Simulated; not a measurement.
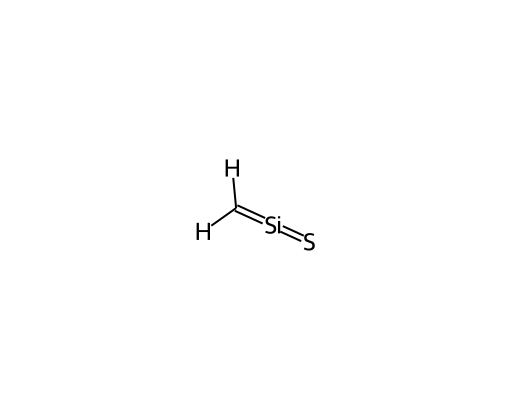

2D structure.

Write the SMILES.

Answer. C=[Si]=S

What is the molecular formula?

Answer. CH2SSi.

The parts below concern this one geometry. Atoms keep their numbers from picture to picture. The geometry was computed by an optimisation with PBE0-D4/def2-TZVP. No frequency run is at hand to confirm it as a minimum.

## Electronic properties

No frequency run is at hand to confirm it as a minimum. Level of theory: RKS PBE0-D4/def2-TZVPP.

What is the LUMO energy (Kohn–Sham orbital)?

Answer. −2.05 eV.

Estimate the HOMO energy (Kohn–Sham orbital).

Answer. −6.72 eV.

## Charges

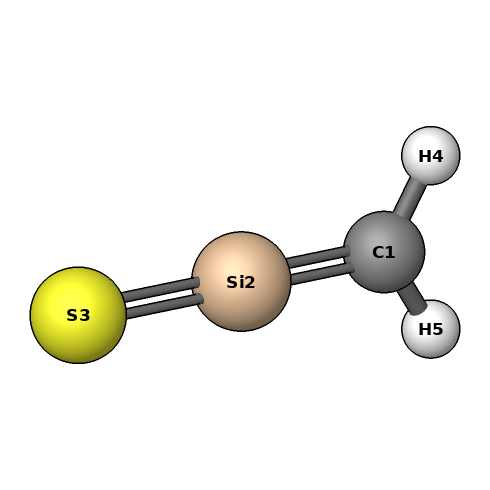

The questions are on Mulliken charges. No frequency run is at hand to confirm it as a minimum. Level of theory: RKS PBE0-D4/def2-TZVP.

List the Mulliken charges.

```
atom  value (e)
  C1      −0.49
 Si2       0.36
  S3      −0.21
  H4       0.17
  H5       0.17
```

## Dipole moment

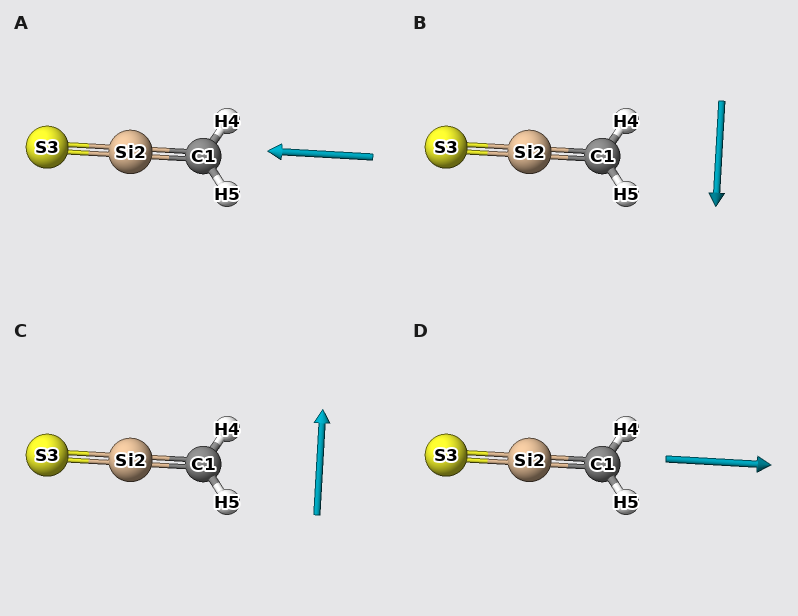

The same molecule four times, each with an arrow. No frequency run is at hand to confirm it as a minimum. Properties computed with RKS PBE0-D4/def2-TZVP.

Which arrow points along the dipole moment, from the negative to the positive end?

Answer. D. The dipole moment is 1.20 D; it points from the side of S3 to the side of H4, H5 (the outermost atoms at the two ends).

Mulliken values depend strongly on the basis set and can even reverse the polarity of a bond.

Wall time of the runs with 5 atoms in the input: PBE0-D4/def2-TZVPP, 1.4 s; PBE0-D4/def2-TZVP relaxation, 12 s. They ran on 2 threads of Arm Neoverse V1. Launch command: `dft run in.yaml --threads 2 --pin off --events-out ev --progress --plain --max-ram 4352MiB`. The times give a sense of scale, and aren't a controlled comparison. The hosts were shared, and the program was a development build.
